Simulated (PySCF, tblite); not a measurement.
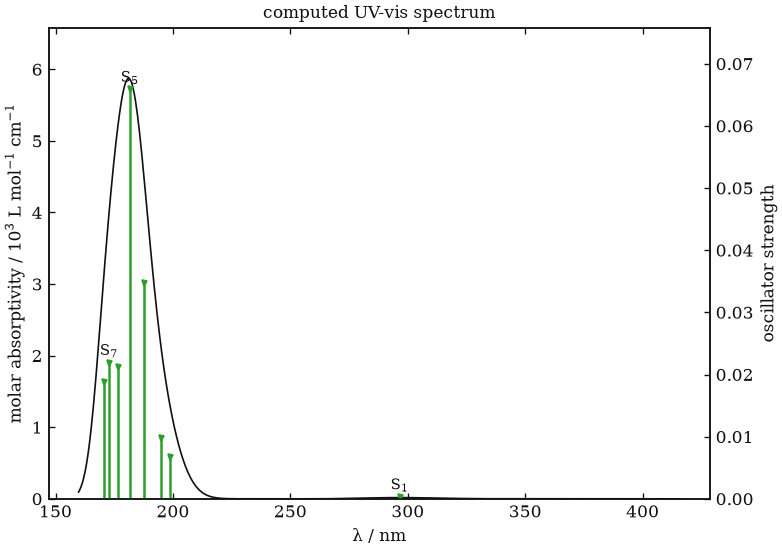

Vertical TDDFT excitations, ωB97X-D/def2-SVPD in PySCF, at a GFN2-xTB geometry (a minimum by its frequencies), gas phase. The lowest 8 singlet states are shown; each is broadened by a Gaussian of 1/e half-width 0.30 eV. Sticks give oscillator strengths (right axis).

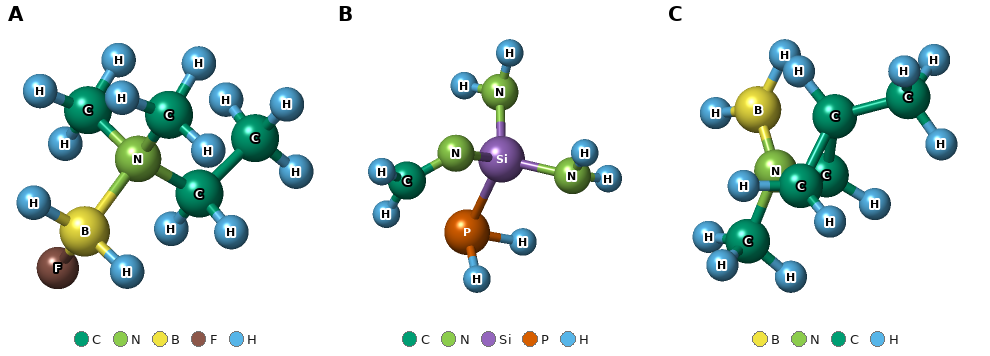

Question: Which molecule gives this spectrum? Choose among the lettered structures.

Answer: Structure B, CH₈N₃PSi, SMILES C=N[Si](N)(N)P. Its lowest singlet lies at 4.18 eV (f = 0.000) and the brightest of those computed is S5 at 6.83 eV (182 nm), f = 0.066, mainly HOMO−2 → LUMO (84 %).

Note: the tight-binding geometry is rougher than a DFT one and adds to the error; one conformer of a flexible molecule; core orbitals are frozen in the response.
